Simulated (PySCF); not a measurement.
# HF/ma-def2-SVP (core potential) run of SnNH4F (SMILES [NH2][SnH2][F])

Aim: the vertical singlet–triplet gap of SnNH4F at HF/ma-def2-SVP (core potential), from 2 runs. 

The results are computed with PySCF 2.14.0.

### Step 1. The system as given

The species is SnNH4F (7 atoms), meant as a singlet with charge 0. SMILES: `[NH2][SnH2][F]`. The coordinates come from a PBE0-D4/def2-TZVP relaxation. This is one conformer, not always the lowest.

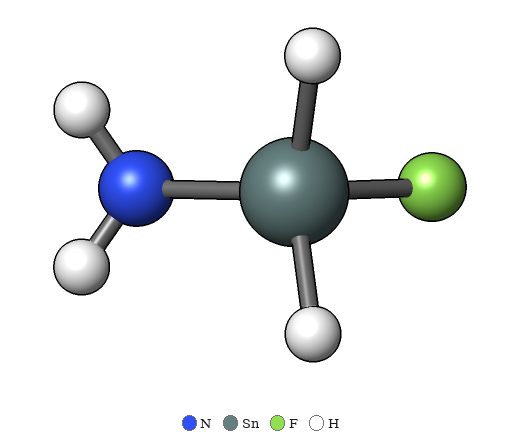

The structure, seen from a chosen angle (nitrogen blue, tin teal, fluorine green, hydrogen white).

### Step 2. The energy at HF/ma-def2-SVP (core potential)

Contents of run.py:

```python
# [NH2][SnH2][F]
from pyscf import gto, scf

mol = gto.Mole()
mol.atom = '''
N   -0.824600   0.088300  -0.943000
Sn   0.497700  -0.065100   0.542900
F    0.233900  -1.827500   1.272400
H   -1.584200   0.741400  -0.829600
H   -0.469500   0.125500  -1.885700
H    0.113100   0.971100   1.833800
H    2.094900  -0.101800  -0.036600
'''
mol.verbose = 4
mol.spin = 0
mol.basis = 'ma-def2-svp'
mol.ecp = {'Sn': 'def2-svp'}
mol.max_memory = 1860
mol.build()

myscf = scf.RHF(mol)
myscf.conv_tol = 1e-10
myscf.kernel()
if not myscf.converged:
    myscf = myscf.newton().run(myscf.mo_coeff, myscf.mo_occ)

e_tot = myscf.e_tot
print(f'total energy: {e_tot:.8f} hartree')
```

The run is started by

```sh
$ OMP_NUM_THREADS=1 python run.py
```

The program printed:

```text
PySCF version 2.14.0

[INPUT] num. atoms = 7
[INPUT] num. electrons = 42
[INPUT] charge = 0
[INPUT] spin (= nelec alpha-beta = 2S) = 0
[INPUT] symmetry False subgroup None
[INPUT] Mole.unit = angstrom
[INPUT] Symbol           X                Y                Z      unit          X                Y                Z       unit  Magmom
[INPUT]  1 N     -0.824600000000   0.088300000000  -0.943000000000 AA   -1.558268162316   0.166862816799  -1.782011735465 Bohr   0.0
[INPUT]  2 Sn     0.497700000000  -0.065100000000   0.542900000000 AA    0.940516692196  -0.123021170709   1.025932313026 Bohr   0.0
[INPUT]  3 F      0.233900000000  -1.827500000000   1.272400000000 AA    0.442006940536  -3.453474492643   2.404487520897 Bohr   0.0
[INPUT]  4 H     -1.584200000000   0.741400000000  -0.829600000000 AA   -2.993704126536   1.401042948753  -1.567716792939 Bohr   0.0
[INPUT]  5 H     -0.469500000000   0.125500000000  -1.885700000000 AA   -0.887226415483   0.237160628633  -3.563456553092 Bohr   0.0
[INPUT]  6 H      0.113100000000   0.971100000000   1.833800000000 AA    0.213728024688   1.835113039565   3.465379767227 Bohr   0.0
[INPUT]  7 H      2.094900000000  -0.101800000000  -0.036600000000 AA    3.958787258351  -0.192374119481  -0.069163976159 Bohr   0.0

nuclear repulsion = 145.283382834224
number of shells = 36
number of NR pGTOs = 137
number of NR cGTOs = 74
basis = ma-def2-svp
ecp = {'Sn': 'def2-svp'}

******** <class 'pyscf.scf.hf.RHF'> ********
method = RHF
initial guess = minao
damping factor = 0
level_shift factor = 0
DIIS = <class 'pyscf.scf.diis.CDIIS'>
diis_start_cycle = 1
diis_space = 8
diis_damp = 0
SCF conv_tol = 1e-10
SCF conv_tol_grad = None
SCF max_cycles = 50
direct_scf = True
direct_scf_tol = 1e-13
Set gradient conv threshold to 1e-05
Initial guess from minao.
init E= -345.666646014331
  HOMO = -0.702920855569158  LUMO = -0.519753892937437  gap/eV = 4.98423
cycle= 1 E= -368.771025789697  delta_E= -23.1  |g|= 1.69  |ddm|= 6.85
  HOMO = -0.330573540200293  LUMO = 0.0303027293422637  gap/eV = 9.81994
cycle= 2 E= -369.363856018129  delta_E= -0.593  |g|= 0.707  |ddm|= 4.29
  HOMO = -0.388953974877857  LUMO = 0.0353770989795393  gap/eV = 11.54664
cycle= 3 E= -369.438801418986  delta_E= -0.0749  |g|= 0.0917  |ddm|= 0.767
  HOMO = -0.423031780899613  LUMO = 0.0354773811463035  gap/eV = 12.47667
cycle= 4 E= -369.440793841952  delta_E= -0.00199  |g|= 0.0475  |ddm|= 0.122
  HOMO = -0.415023594977175  LUMO = 0.0360849655162406  gap/eV = 12.27529
cycle= 5 E= -369.441292446144  delta_E= -0.000499  |g|= 0.00758  |ddm|= 0.0414
  HOMO = -0.415704621790191  LUMO = 0.0361201199844497  gap/eV = 12.29478
cycle= 6 E= -369.441334134009  delta_E= -4.17e-05  |g|= 0.00169  |ddm|= 0.0218
  HOMO = -0.416145498429152  LUMO = 0.0361285979595348  gap/eV = 12.30701
cycle= 7 E= -369.441335948156  delta_E= -1.81e-06  |g|= 0.00092  |ddm|= 0.00419
  HOMO = -0.416028835908186  LUMO = 0.0361333020350898  gap/eV = 12.30396
cycle= 8 E= -369.44133642836  delta_E= -4.8e-07  |g|= 0.000224  |ddm|= 0.00219
  HOMO = -0.4160861786929  LUMO = 0.036130526140968  gap/eV = 12.30544
cycle= 9 E= -369.441336473949  delta_E= -4.56e-08  |g|= 5.93e-05  |ddm|= 0.000691
  HOMO = -0.416099480254626  LUMO = 0.0361297358382842  gap/eV = 12.30578
cycle= 10 E= -369.44133647736  delta_E= -3.41e-09  |g|= 1.13e-05  |ddm|= 0.000202
  HOMO = -0.416100324613545  LUMO = 0.03612960669215  gap/eV = 12.30580
cycle= 11 E= -369.441336477474  delta_E= -1.14e-10  |g|= 2.56e-06  |ddm|= 4.7e-05
  HOMO = -0.416100450914072  LUMO = 0.0361295606103125  gap/eV = 12.30581
cycle= 12 E= -369.441336477481  delta_E= -6.48e-12  |g|= 7.09e-07  |ddm|= 1.01e-05
  HOMO = -0.416100455564511  LUMO = 0.0361295540024527  gap/eV = 12.30581
Extra cycle  E= -369.441336477479  delta_E= 2.05e-12  |g|= 3.45e-07  |ddm|= 1.49e-06
converged SCF energy = -369.441336477479
total energy: -369.44133648 hartree
```

Run time: 1.4 s. Hardware: 1 thread of Arm Neoverse V1, shared host; peak memory 0.13 GiB.

### Step 3. The triplet, same level

Contents of input.py:

```python
from pyscf import gto, scf

mol = gto.M(
    atom=[
    ('N', (-0.824600, 0.088300, -0.943000)),
    ('Sn', (0.497700, -0.065100, 0.542900)),
    ('F', (0.233900, -1.827500, 1.272400)),
    ('H', (-1.584200, 0.741400, -0.829600)),
    ('H', (-0.469500, 0.125500, -1.885700)),
    ('H', (0.113100, 0.971100, 1.833800)),
    ('H', (2.094900, -0.101800, -0.036600)),
],
    basis='ma-def2-svp',
    ecp={'Sn': 'def2-svp'},
    spin=2,
    verbose=4,
    max_memory=1860,
)

calc0 = scf.UHF(mol)
calc0.conv_tol = 1e-10
calc0.kernel()
if not calc0.converged:
    calc0 = calc0.newton().run(calc0.mo_coeff, calc0.mo_occ)

e_tot = calc0.e_tot
print('Final energy', e_tot)
```

The run is started by

```sh
$ OMP_NUM_THREADS=1 python input.py
```

The program printed:

```text
PySCF version 2.14.0

[INPUT] num. atoms = 7
[INPUT] num. electrons = 42
[INPUT] charge = 0
[INPUT] spin (= nelec alpha-beta = 2S) = 2
[INPUT] symmetry False subgroup None
[INPUT] Mole.unit = angstrom
[INPUT] Symbol           X                Y                Z      unit          X                Y                Z       unit  Magmom
[INPUT]  1 N     -0.824600000000   0.088300000000  -0.943000000000 AA   -1.558268162316   0.166862816799  -1.782011735465 Bohr   0.0
[INPUT]  2 Sn     0.497700000000  -0.065100000000   0.542900000000 AA    0.940516692196  -0.123021170709   1.025932313026 Bohr   0.0
[INPUT]  3 F      0.233900000000  -1.827500000000   1.272400000000 AA    0.442006940536  -3.453474492643   2.404487520897 Bohr   0.0
[INPUT]  4 H     -1.584200000000   0.741400000000  -0.829600000000 AA   -2.993704126536   1.401042948753  -1.567716792939 Bohr   0.0
[INPUT]  5 H     -0.469500000000   0.125500000000  -1.885700000000 AA   -0.887226415483   0.237160628633  -3.563456553092 Bohr   0.0
[INPUT]  6 H      0.113100000000   0.971100000000   1.833800000000 AA    0.213728024688   1.835113039565   3.465379767227 Bohr   0.0
[INPUT]  7 H      2.094900000000  -0.101800000000  -0.036600000000 AA    3.958787258351  -0.192374119481  -0.069163976159 Bohr   0.0

[... 27 lines left out ...]
WARN: HOMO -0.519753892937437 >= LUMO -0.702920855569158
[... 5 lines left out ...]
WARN: HOMO -0.0211422807498671 >= LUMO -0.143522878950936
[... 5 lines left out ...]
WARN: HOMO -0.0727604097508632 >= LUMO -0.0773683248458781
[... 70 lines left out ...]
converged SCF energy = -369.263305484509  <S^2> = 2.0095019  2S+1 = 3.0063279
Final energy -369.26330548450915
```

It took 2 s on 1 thread of Arm Neoverse V1, shared host; peak memory 0.13 GiB.

### Step 4. Results

At HF/ma-def2-SVP (core potential):

| quantity | value |
| --- | --- |
| singlet: total energy | -369.44134 Eh |
| singlet: dipole moment | 4.45 D |
| singlet: HOMO energy | -11.32 eV |
| singlet: LUMO energy | 0.98 eV |
| singlet: HOMO–LUMO gap | 12.31 eV |
| triplet: total energy | -369.26331 Eh |
| triplet: dipole moment | 1.57 D |
| triplet: HOMO energy (highest over α and β) | -4.15 eV |
| triplet: LUMO energy (lowest over α and β) | -1.27 eV |
| triplet: ⟨S²⟩ | 2.010 |
| vertical energy of the triplet above the singlet | 4.844 eV |

In words: At this shape the triplet lies 4.84 eV (112 kcal/mol) above the singlet. Mulliken charges (triplet) run from -0.65 on N1 to +0.45 on H5; they depend strongly on the basis.
